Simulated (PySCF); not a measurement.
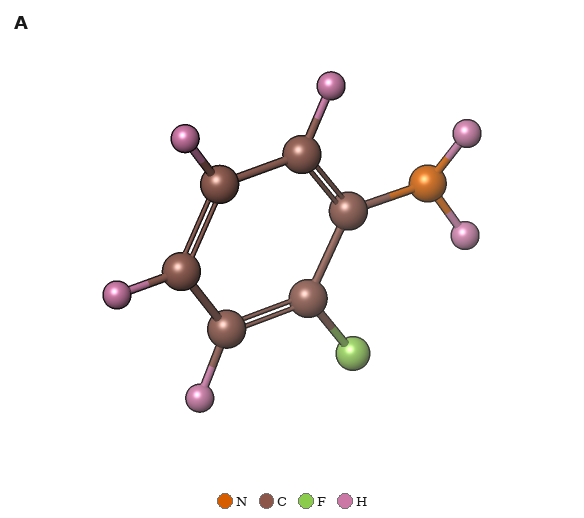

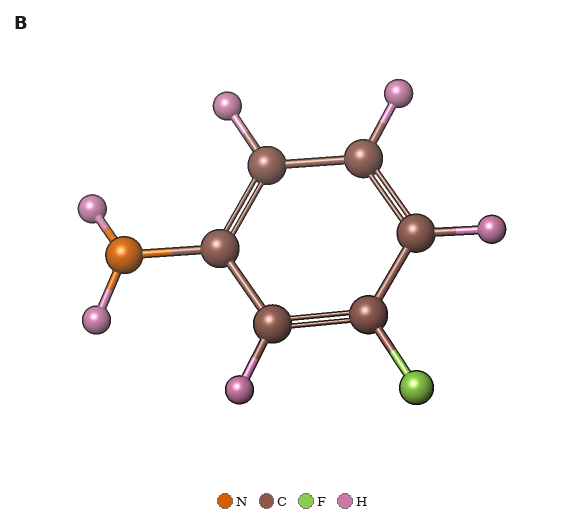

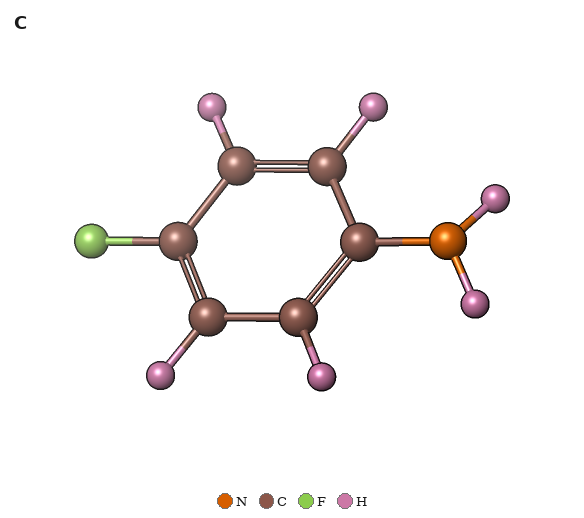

3 stationary structures of one formula. Geometries: PBE0-D3(BJ)/def2-SVP. Electronic energies: PBE0-D3(BJ)/def2-SVP (PySCF 2.14.0), without zero-point energy. No frequency run is at hand to confirm each as a minimum.

### How are they related?

They are constitutional isomers of C6H6FN: A `Nc1ccccc1F`, B `Nc1cccc(F)c1`, C `Nc1ccc(F)cc1`.

### Which structure is the most stable?

B is lowest; A lies 0.040 eV above it, C lies 0.086 eV above it.

Time and hardware: 3 timed runs behind this (PBE0-D3(BJ)/def2-SVP geometry optimisation; inputs of 14 atoms) took 35 to 43 s of wall time each, on one thread (processor not recorded).
